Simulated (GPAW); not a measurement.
**Run report: BH5S, geometry relaxation (part 1 of 2)**

The run: geometry relaxation of BH5S (B(H2S)H3). Method and program: AM05/real-space grid, RKS, scalar-relativistic datasets (GPAW 26.7.0).

The run did not end well. The geometry comes from this level: GFN2-xTB.

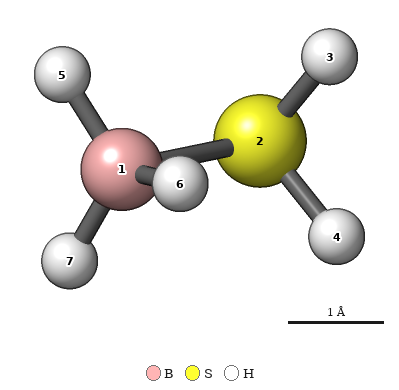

**Figure 1.** The input geometry (ball-and-stick view, seen at a tilt; atoms are numbered from 1 in the order of the input). Bond lengths as drawn: B–H 1.18 Å, B–S 2.04 Å and H–S 1.34 Å.

The input (BH5S.py):
```python
from ase.io import read, write
from ase.optimize import GPMin
from gpaw import GPAW, setup_paths
from gpaw.atom.configurations import parameters
from gpaw.atom.generator import Generator

molecule = read('BH5S.sdf')
molecule.center(vacuum=4.5)

for symbol in ['B', 'H', 'S']:
    Generator(symbol, xcname='AM05', scalarrel=True, nofiles=True, txt=None).run(**parameters[symbol])
setup_paths.insert(0, '.')

calculator = GPAW(mode='fd',
                  h=0.22,
                  maxiter=150,
                  eigensolver='rmm-diis',
                  xc='AM05',
                  txt='-')
molecule.calc = calculator

opt = GPMin(molecule, trajectory='BH5S.traj')
converged = opt.run(fmax=0.05, steps=60)
print('Converged:', converged)
print(f'Final energy = {molecule.get_potential_energy():.5f} eV')
print(f'r(H5-B0) = {molecule.get_distance(5, 0):.4f} Ang')
print(f'r(H2-S1) = {molecule.get_distance(2, 1):.4f} Ang')
write('relaxed.xyz', molecule)
```

File BH5S.sdf:
```

     RDKit          3D

  7  6  0  0  0  0  0  0  0  0999 V2000
    0.1276   -0.2172   -0.8171 B   0  0  0  0  0  0  0  0  0  0  0  0
    0.1341   -0.2313    1.2224 S   0  0  0  0  0  0  0  0  0  0  0  0
    0.5062    1.0375    1.4150 H   0  0  0  0  0  0  0  0  0  0  0  0
   -1.1544    0.0677    1.4148 H   0  0  0  0  0  0  0  0  0  0  0  0
    1.2802   -0.2170   -1.0756 H   0  0  0  0  0  0  0  0  0  0  0  0
   -0.4530    0.7796   -1.0818 H   0  0  0  0  0  0  0  0  0  0  0  0
   -0.4407   -1.2192   -1.0778 H   0  0  0  0  0  0  0  0  0  0  0  0
  2  1  1  0
  3  2  1  0
  4  2  1  0
  5  1  1  0
  6  1  1  0
  7  1  1  0
M  CHG  2   1  -1   2   1
M  END
$$$$
```

Hardware: 1 thread of Intel Xeon @ 2.50GHz (Skylake/Cascade Lake), 189 GiB of memory available, shared host.

Launched with:
```bash
python3 -u BH5S.py | tee BH5S.out
```

The program's output:
```
__  _  _
 | _ |_)|_||  |
 |__||  | ||/\| - 26.7.0

units:  Angstrom and eV
cores:  1
OpenMP: False

Versions:
  Python: 3.12.14
  ASE:    3.29.0
  Numpy:  2.5.5
  Scipy:  1.18.1
  Libxc:  7.0.0

Input parameters:
  mode=FD(),
  eigensolver=RMMDIIS(niter=1, diis_steps=1, max_buffer_mem=209715200, trial_step=None),
  h=0.22,
  maxiter=150,
  xc=XC(name='AM05')

Diagonalizing LCAO Hamiltonian
Converting LCAO to fd mode
        .---------------------------.
       /|                           |
      / |                           |
     /  |                           |
    /   |                           |
   /    |                           |
  /     |                           |
 *      |                           |
 |      |           H               |
 |      |       H  S                |
 |      |                           |
 |      |         H                 |
 |      |          B H              |
 |      |        H                  |
 |      .---------------------------.
 |     /                           /
 |    /                           /
 |   /                           /
 |  /                           /
 | /                           /
 |/                           /
 *---------------------------*

Atoms  # Å, Bohr magnetons
|   | symbol |        x |        y |        z |    initial magnetic moments |
|---|--------|----------|----------|----------|-----------------------------|
| 0 |      B | 5.782000 | 5.502000 | 4.764700 | ( 0.0000,  0.0000,  0.0000) |
| 1 |      S | 5.788500 | 5.487900 | 6.804200 | ( 0.0000,  0.0000,  0.0000) |
| 2 |      H | 6.160600 | 6.756700 | 6.996800 | ( 0.0000,  0.0000,  0.0000) |
| 3 |      H | 4.500000 | 5.786900 | 6.996600 | ( 0.0000,  0.0000,  0.0000) |
| 4 |      H | 6.934600 | 5.502200 | 4.506200 | ( 0.0000,  0.0000,  0.0000) |
| 5 |      H | 5.201400 | 6.498800 | 4.500000 | ( 0.0000,  0.0000,  0.0000) |
| 6 |      H | 5.213700 | 4.500000 | 4.504000 | ( 0.0000,  0.0000,  0.0000) |

Unit cell  # Å
| periodic |         x |         y |         z |   lengths |    angles |
|----------|-----------|-----------|-----------|-----------|-----------|
|       no | 11.434600 |  0.000000 |  0.000000 | 11.434600 | 90.000000 |
|       no |  0.000000 | 11.256700 |  0.000000 | 11.256700 | 90.000000 |
|       no |  0.000000 |  0.000000 | 11.496800 | 11.496800 | 90.000000 |

Number of symmetries: 1
Symmetry operations  # r_c * U_cc + t_c -> r_c
|   | kind |            matrix            |
|---|------|------------------------------|
| 0 |  E   |  1, 0, 0,  0, 1, 0,  0, 0, 1 |

BZ-sampling:
  Number of BZ points: 1
  Number of IBZ points: 1

  Monkhorst-Pack size: [1, 1, 1]
  Monkhorst-Pack shift: [0, 0, 0]

K-points  # in reciprocal-cell coordinates
|   |                                coordinates |     weight |
|---|--------------------------------------------|------------|
| 0 | (  0.00000000,   0.00000000,   0.00000000) | 1.00000000 |

Uniform wave function grid shape: (np.int64(51), np.int64(51), np.int64(51))
Spin-components: 1 (collinear spins)
Bands:           13
Projectors:      25
Spin-degeneracy: 2
Datatype:        float64

  Storage: CPU
  Wave functions: 13_795_704 bytes (13_795_704 per core)

Parallelization:
  kpt:    1
  domain: 1
  band:   1

Density:
  Valence electrons: 14.0
  Components: 1
  Grid points: [52 52 52]
  Charge: 0.0  # |e|

Potential:
  Grid points: [52 52 52]

species:
  B:
    name:    Boron
    Z:       5.0
    valence: 3
    core:    2
    charge:  0.0  # [|e|]
    file:    B.AM05
    compensation charges:
      type: gauss
      rc: 0.20  # [Å]
      lmax: 2
    cutoffs:
      filter: 1.14  # [Å]
      core: 1.42  # [Å]
    projectors
    | kind |    occ | energy [eV] | rcut [Å] |
    |------|--------|-------------|----------|
    |   2s |  2.000 |      -9.331 |    0.635 |
    |   2p |  1.000 |      -3.537 |    0.635 |
    |    s |        |      17.880 |    0.635 |
    |    p |        |      23.674 |    0.635 |
    |    d |        |       0.000 |    0.635 |

    Using partial waves for B as LCAO basis

  S:
    name:    Sulfur
    Z:       16.0
    valence: 6
    core:    10
    charge:  0.0  # [|e|]
    file:    S.AM05
    compensation charges:
      type: gauss
      rc: 0.24  # [Å]
      lmax: 2
    cutoffs:
      filter: 1.77  # [Å]
      core: 1.66  # [Å]
    projectors
    | kind |    occ | energy [eV] | rcut [Å] |
    |------|--------|-------------|----------|
    |   3s |  2.000 |     -17.141 |    0.974 |
    |   3p |  4.000 |      -6.951 |    0.979 |
    |    s |        |      10.071 |    0.974 |
    |    p |        |      20.260 |    0.979 |
    |    d |        |       0.000 |    0.900 |

    Using partial waves for S as LCAO basis

  H:
    name:    Hydrogen
    Z:       1.0
    valence: 1
    core:    0
    charge:  0.0  # [|e|]
    file:    H.AM05
    compensation charges:
      type: gauss
      rc: 0.15  # [Å]
      lmax: 2
    cutoffs:
      filter: 0.85  # [Å]
      core: 0.53  # [Å]
    projectors
    | kind |    occ | energy [eV] | rcut [Å] |
    |------|--------|-------------|----------|
    |   1s |  1.000 |      -6.332 |    0.476 |
    |    s |        |      20.879 |    0.476 |
    |    p |        |       0.000 |    0.476 |

    Using partial waves for H as LCAO basis

Reference energy: -11553.735065  # eV

eigensolver:
  RMMDIIS
  Converge bands: occupied

density mixing:
  MSR1-Mixer
  Pratt-step length: 0.05
  Maximum mixing coefficient: 0.75
  Old densities: 10
  SVD Regularization: 0.005
  Good broyden scale: 1.0
  Trust region scale: 1.0
  Backstep threshold: 4.0
  History deletion threshold: 6.0
  Fourier metric: weight=20.0, sigma=0.015

occupation numbers:
  # Zero width

FastPoissonSolver using
    Stencil: 6*3+1=19 point O(h^6) finite-difference Laplacian
    FFT axes: []
    FST axes: [np.int64(0), np.int64(1), np.int64(2)]

xc functional:
  name: AM05 with 2 nearest neighbor stencil
interpolation: tri-quintic # 5. degree polynomial

Initialization done in: 4.280 s

convergence criteria:
- Maximum [total energy] change in last 3 cyles: 0.0005 eV / valence electron
- Maximum integral of absolute [dens]ity change: 0.0001 electrons / valence electron
- Maximum integral of absolute [eigenst]ate change: 4e-08 eV^2 / valence electron
maximum number of iterations: 150

SCF iterations
|iter     |     time |      energy | eigst |  dens |
|---------|----------|-------------|-------|-------|
|iter:   1| 00:00:05 |  -21.300624 | +1.37 |       |
|iter:   2| 00:00:07 |  -30.038413 | +0.64 | -0.67 |
|iter:   3| 00:00:10 |-51049290840.574242 |+16.49 | -0.62 |
|iter:   4| 00:00:12 | -248.754783 | +3.74 | +1.90 |
|iter:   5| 00:00:14 |   51.214011 | +2.70 | -0.02 |
|iter:   6| 00:00:17 |  -23.046350 | +1.41 | -0.41 |
|iter:   7| 00:00:19 |  -26.794211 | +0.79 | -0.83 |
|iter:   8| 00:00:22 |  -27.327549 | +0.23 | -1.10 |
|iter:   9| 00:00:24 |  -27.659203 | +0.38 | -1.15 |
|iter:  10| 00:00:26 |  -27.541127 | -1.10 | -1.20 |
|iter:  11| 00:00:29 |  -27.544753 | -1.78 | -1.40 |
|iter:  12| 00:00:31 |-1048.361104 | +5.13 | -1.46 |
|iter:  13| 00:00:34 | -290.587568 | +4.76 | -0.03 |
|iter:  14| 00:00:37 |  -77.158981 | +4.05 | -0.09 |
|iter:  15| 00:00:40 |  -77.993172 | +4.13 | -0.31 |
|iter:  16| 00:00:42 |  -72.917643 | +3.87 | -0.30 |
|iter:  17| 00:00:45 |  -55.599001 | +2.51 | -0.58 |
|iter:  18| 00:00:47 |  -27.475259 | +0.44 | -1.42 |
|iter:  19| 00:00:50 |  -28.886571 | +1.66 | -1.41 |
|iter:  20| 00:00:52 | -379.131507 | +4.84 | -1.64 |
|iter:  21| 00:00:54 |  -30.489272 | +1.18 | -0.04 |
|iter:  22| 00:00:56 |  -88.043672 | +4.18 | -1.67 |
|iter:  23| 00:00:59 |  -42.948387 | +3.07 | -0.33 |
|iter:  24| 00:01:01 | -109.135171 | +4.53 | -1.26 |
|iter:  25| 00:01:03 |  -54.770296 | +3.00 | -0.27 |
|iter:  26| 00:01:05 |  -29.486477 | +1.82 | -1.46 |
|iter:  27| 00:01:08 |  -78.818286 | +4.44 | -1.76 |
|iter:  28| 00:01:10 |  -37.094789 | +2.49 | -0.43 |
|iter:  29| 00:01:12 |  -26.915194 | +1.11 | -1.50 |
|iter:  30| 00:01:15 |  -27.036539 | +0.66 | -1.82 |
|iter:  31| 00:01:17 |  -27.484273 | -0.26 | -1.77 |
|iter:  32| 00:01:19 |  -46.496465 | +4.18 | -1.90 |
|iter:  33| 00:01:21 |  -28.963262 | +1.69 | -0.41 |
|iter:  34| 00:01:24 |  -55.504686 | +2.74 | -2.07 |
|iter:  35| 00:01:26 | -541.140030 | +4.39 | -0.34 |
|iter:  36| 00:01:29 | -152.019665 | +4.28 | -0.20 |
|iter:  37| 00:01:31 |  -58.869687 | +4.33 | -0.21 |
|iter:  38| 00:01:33 |  -31.132414 | +0.69 | -0.36 |
|iter:  39| 00:01:36 |  -29.915283 | +0.22 | -1.72 |
|iter:  40| 00:01:38 |  -27.788159 | -0.34 | -1.93 |
|iter:  41| 00:01:41 |  -27.524364 | -0.23 | -2.26 |
|iter:  42| 00:01:43 |  -27.783541 | +1.11 | -2.39 |
|iter:  43| 00:01:45 |  -27.634840 | -0.25 | -2.23 |
|iter:  44| 00:01:47 |  -27.661686 | +0.16 | -2.40 |
|iter:  45| 00:01:50 |  -27.632040 | -0.27 | -2.45 |
|iter:  46| 00:01:52 |  -27.492018 | -0.51 | -2.77 |
|iter:  47| 00:01:54 |  -27.523318 | -0.90 | -2.78 |
|iter:  48| 00:01:57 |  -27.533527 | -0.58 | -2.76 |
|iter:  49| 00:01:59 |  -27.527127 | -0.50 | -2.96 |
|iter:  50| 00:02:01 |  -27.517788 | -0.53 | -3.15 |
|iter:  51| 00:02:03 |  -27.541145 | -0.59 | -2.95 |
|iter:  52| 00:02:06 |  -27.532867 | -0.97 | -2.98 |
|iter:  53| 00:02:08 |  -27.537734 | -1.34 | -3.00 |
|iter:  54| 00:02:11 |  -27.537477c| -1.34 | -3.01 |
|iter:  55| 00:02:13 |  -27.542654c| -1.25 | -3.00 |
|iter:  56| 00:02:15 |  -27.547100 | -1.36 | -3.07 |
|iter:  57| 00:02:17 |  -27.562399 | -1.28 | -3.11 |
|iter:  58| 00:02:19 |  -27.556680 | -1.44 | -3.30 |
|iter:  59| 00:02:22 |  -27.542934 | -1.91 | -3.40 |
|iter:  60| 00:02:24 |  -27.539809 | -2.18 | -3.53 |
|iter:  61| 00:02:26 |  -27.540251c| -3.39 | -3.72 |
|iter:  62| 00:02:29 |  -27.540321c| -3.46 | -3.62 |
|iter:  63| 00:02:31 |  -27.542261c| -1.39 | -3.51 |
|iter:  64| 00:02:34 |  -27.539994c| -2.40 | -3.35 |
|iter:  65| 00:02:36 |  -27.540466c| -2.47 | -3.65 |
|iter:  66| 00:02:39 |  -27.541632c| -1.85 | -3.85 |
|iter:  67| 00:02:42 |  -27.542085c| -1.66 | -3.95 |
|iter:  68| 00:02:44 |  -27.543166c| -1.33 | -4.05c|
|iter:  69| 00:02:46 |  -27.538776c| -1.62 | -4.26c|
|iter:  70| 00:02:48 |  -27.541593c| -1.70 | -3.70 |
|iter:  71| 00:02:51 |  -27.538742c| -2.15 | -4.01c|
|iter:  72| 00:02:53 |  -27.540371c| -2.29 | -3.72 |
|iter:  73| 00:02:56 |  -27.535759c| -1.67 | -4.08c|
|iter:  74| 00:02:58 |  -27.540187c| -2.98 | -3.49 |
|iter:  75| 00:03:00 |  -27.540288c| -3.60 | -3.97 |
|iter:  76| 00:03:03 |  -27.540458c| -3.44 | -3.91 |
|iter:  77| 00:03:05 |  -27.540245c| -3.63 | -3.86 |
|iter:  78| 00:03:07 |  -27.541582c| -2.03 | -4.03c|
|iter:  79| 00:03:10 |  -27.538454c| -1.95 | -3.49 |
|iter:  80| 00:03:12 |  -27.540251c| -3.52 | -3.68 |
|iter:  81| 00:03:14 |  -27.540280c| -4.32 | -4.11c|
|iter:  82| 00:03:16 |  -27.540283c| -4.94 | -4.18c|
|iter:  83| 00:03:19 |  -27.540285c| -5.54 | -4.22c|
|iter:  84| 00:03:21 |  -27.540288c| -5.67 | -4.44c|
|iter:  85| 00:03:24 |  -27.540288c| -6.55 | -4.56c|
|iter:  86| 00:03:26 |  -27.540288c| -7.31 | -4.67c|
|iter:  87| 00:03:29 |  -27.540288c| -7.76c| -4.89c|

Converged in 87 steps
SCF loop duration: 204.854 s (2.355 s/step)
Energy contributions relative to reference atoms: (reference = -11553.735065)

Energy contributions:
  Kinetic:          31.940894
  Coulomb:         -34.309701
  Zero:              0.131083
  External:          0.000000
  Xc:              -25.302564
  Entropy:           0.000000
  Spinorbit:         0.000000
  ----------------------------
  Free energy:     -27.540288
  Extrapolated:    -27.540288

dipole moment: (-0.124841, 0.212585, 0.745189)  # |e|*Ang

Fermi level: -4.145
Eigenvalues  # (at kpt = [0.000, 0.000, 0.000])
| band index |      eig [eV] | occ [0-2] |
|------------|---------------|-----------|
|          0 |       -20.158 |     2.000 |
|          1 |       -12.325 |     2.000 |
|          2 |       -12.185 |     2.000 |
|          3 |       -10.169 |     2.000 |
|          4 |        -7.949 |     2.000 |
|          5 |        -7.173 |     2.000 |
|          6 |        -6.944 |     2.000 |
|          7 |        -1.346 |     0.000 |
|          8 |        -1.158 |     0.000 |
|          9 |        -0.238 |     0.000 |
|         10 |         0.717 |     0.000 |
|         11 |         0.747 |     0.000 |
|         12 |         0.997 |     0.000 |

Gap: 5.599 eV
Transition (v -> c):
  (s=0, k=0, n=6, [0.00, 0.00, 0.00]) -> (s=0, k=0, n=7, [0.00, 0.00, 0.00])
No difference between direct/indirect transitions
vacuum-level: 0.000  # V

Forces  # eV/Ang
|        x |        y |        z |
|----------|----------|----------|
| -0.11839 |  0.12134 |  0.74920 |  # B    0
|  0.35418 | -0.70462 | -0.78962 |  # S    1
|  0.16747 |  0.58187 |  0.19693 |  # H    2
| -0.53848 |  0.12157 |  0.20161 |  # H    3
|  0.79552 | -0.04274 | -0.08171 |  # H    4
| -0.33111 |  0.61544 | -0.18213 |  # H    5
| -0.37483 | -0.74912 | -0.09547 |  # H    6

Force computation time: 0.103  # s
       Step     Time          Energy          fmax
GPMin:    0 00:03:29      -27.540288        1.115990
        .---------------------------.
       /|                           |
      / |                           |
     /  |                           |
    /   |                           |
   /    |                           |
  /     |                           |
 *      |                           |
 |      |           H               |
 |      |      H                    |
 |      |          S                |
 |      |         H                 |
 |      |          B  H             |
 |      |       H                   |
 |      .---------------------------.
 |     /                           /
 |    /                           /
 |   /                           /
 |  /                           /
 | /                           /
 |/                           /
 *---------------------------*

Atoms  # Å, Bohr magnetons
|   | symbol |        x |        y |        z |    initial magnetic moments |
|---|--------|----------|----------|----------|-----------------------------|
| 0 |      B | 5.759576 | 5.524982 | 4.906603 | ( 0.0000,  0.0000,  0.0000) |
| 1 |      S | 5.855584 | 5.354442 | 6.654641 | ( 0.0000,  0.0000,  0.0000) |
| 2 |      H | 6.192319 | 6.866910 | 7.034099 | ( 0.0000,  0.0000,  0.0000) |
| 3 |      H | 4.398009 | 5.809926 | 7.034786 | ( 0.0000,  0.0000,  0.0000) |
| 4 |      H | 7.085276 | 5.494105 | 4.490724 | ( 0.0000,  0.0000,  0.0000) |
| 5 |      H | 5.138685 | 6.615368 | 4.465503 | ( 0.0000,  0.0000,  0.0000) |
| 6 |      H | 5.142704 | 4.358112 | 4.485918 | ( 0.0000,  0.0000,  0.0000) |

Unit cell  # Å
| periodic |         x |         y |         z |   lengths |    angles |
|----------|-----------|-----------|-----------|-----------|-----------|
|       no | 11.434600 |  0.000000 |  0.000000 | 11.434600 | 90.000000 |
|       no |  0.000000 | 11.256700 |  0.000000 | 11.256700 | 90.000000 |
|       no |  0.000000 |  0.000000 | 11.496800 | 11.496800 | 90.000000 |

Initialization done in: 1.563 s
```

Run time: the GPAW run behind this (7 atoms in its input) lasted 10 min of wall time on one thread of Intel Xeon at 2.5 GHz (Skylake/Cascade Lake). The machine was shared with other jobs.
